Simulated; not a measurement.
Input file:

```
basis:
  gaussian:
    orbitals: def2-TZVPD
crystal:
  periodic: [false, false, false]
  atoms:
    - symbol: C
      position_ang: [-0.064217, 0.337519, 0.439472]
    - symbol: Cu
      position_ang: [1.374487, -0.620468, -0.354395]
    - symbol: F
      position_ang: [0.144892, 1.158156, 1.448446]
    - symbol: Sn
      position_ang: [-1.074452, -0.688358, -0.992564]
hamiltonian:
  xc: {name: PBE0}
output:
  forces: true
  orbitals: {seedname: orbitals}
```

Command:

```sh
dft run input.yaml --threads 1 --pin off --max-ram 2610MiB --events-out events.jsonl --progress --plain --runs-dir runs
```

Geometry: r2SCAN-D4/def2-SVP; core potentials replace the inner electrons of Sn.

Computed with an electronic-structure code, isolated molecule in a Gaussian basis; Kohn-Sham density functional theory, functional PBE0.

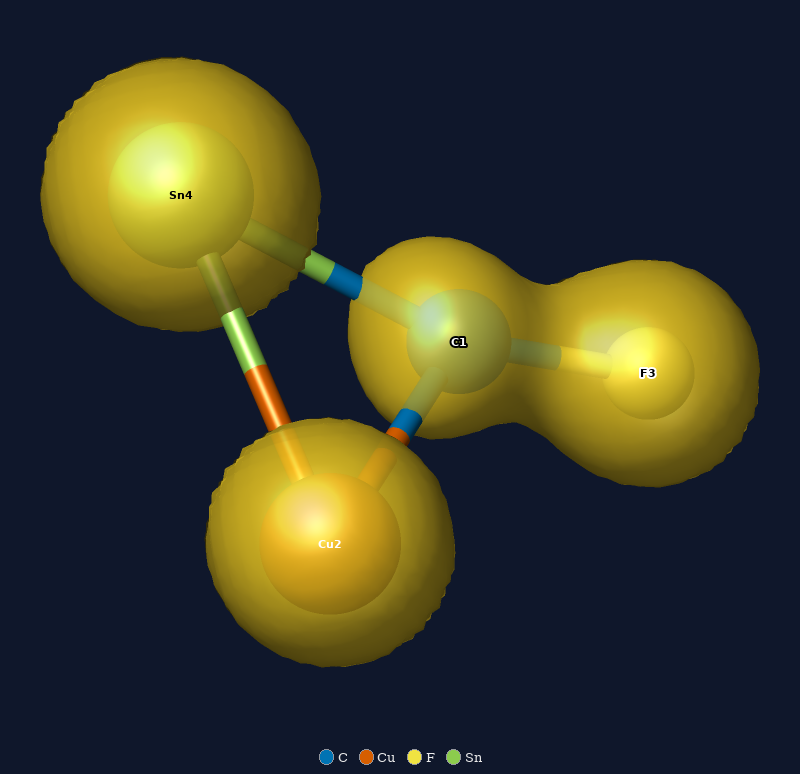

CCuFSn (SMILES F[C]1=[Sn+][Cu-]1). Isosurface of the electron density at 1 e/Å³ (yellow), seen at a tilt.

> What does this surface tell about the bonding?

At this value the surface falls into three separate pieces. It bridges the sampled C–F (1.32 Å) contacts, where the density stays above the isovalue. It is pinched off along the sampled C–Cu (1.90 Å), C–Sn (2.03 Å) and Cu–Sn (2.53 Å) contacts. On the grid the lowest density along these lines, outside the cores, is 1.9 e/Å³ (C–F, 1.32 Å), 0.8 e/Å³ (C–Cu, 1.90 Å), 0.72 e/Å³ (C–Sn, 2.03 Å) and 0.33 e/Å³ (Cu–Sn, 2.53 Å).

The run behind this (4 atoms in its input) needed 7.2 s (wall time) on one thread of Intel Xeon 6975P-C (Granite Rapids). The host was shared, so the time is rough. The program was a development build.
